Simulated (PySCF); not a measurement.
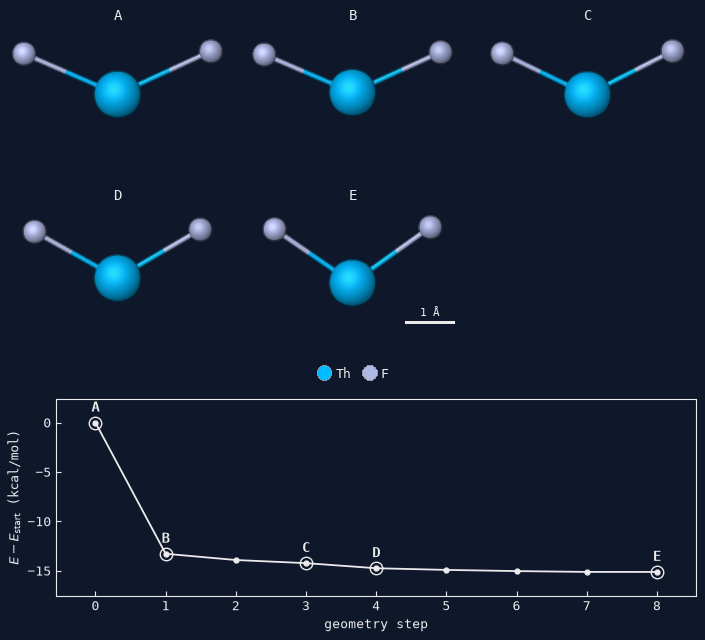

Frames of a relaxation of ThF2 (charge +2), marked on the history of the run. Style: ball-and-stick. Shown face on.

All numbers below come from RKS PBE0, Th Stuttgart RSC 1997 with ECP60, F def2-SVP; non-relativistic Hamiltonian with scalar-relativistic core potentials; density fitting (PySCF 2.14.0). Set-up: symmetry kept (C2v).

> Describe the path.

The energy falls by 15.1 kcal/mol in 8 geometry steps. The largest force component goes from 3.4 to 0.0054 eV/Å. The largest moves after the best rigid fit, 0.33 Å, are those of F atoms. By element the largest moves are F 0.33 Å, Th 0.17 Å. Some distances before and after: F–Th 2.104 → 1.955 Å. Among the angles between lasting bonds that change: F–Th–F 131.8° → 110.0°. The run took 34 s on 2 threads of Arm Neoverse V2, on a shared host, peak memory 0.61 GiB. From step 0 to 1: F atoms move most (0.11 Å), energy −13.3 kcal/mol. From step 1 to 3: F atoms move most (0.07 Å), energy −0.95 kcal/mol. From step 3 to 4: the Th atom moves most (0.07 Å), energy −0.51 kcal/mol. From step 4 to 8: F atoms move most (0.11 Å), energy −0.38 kcal/mol.
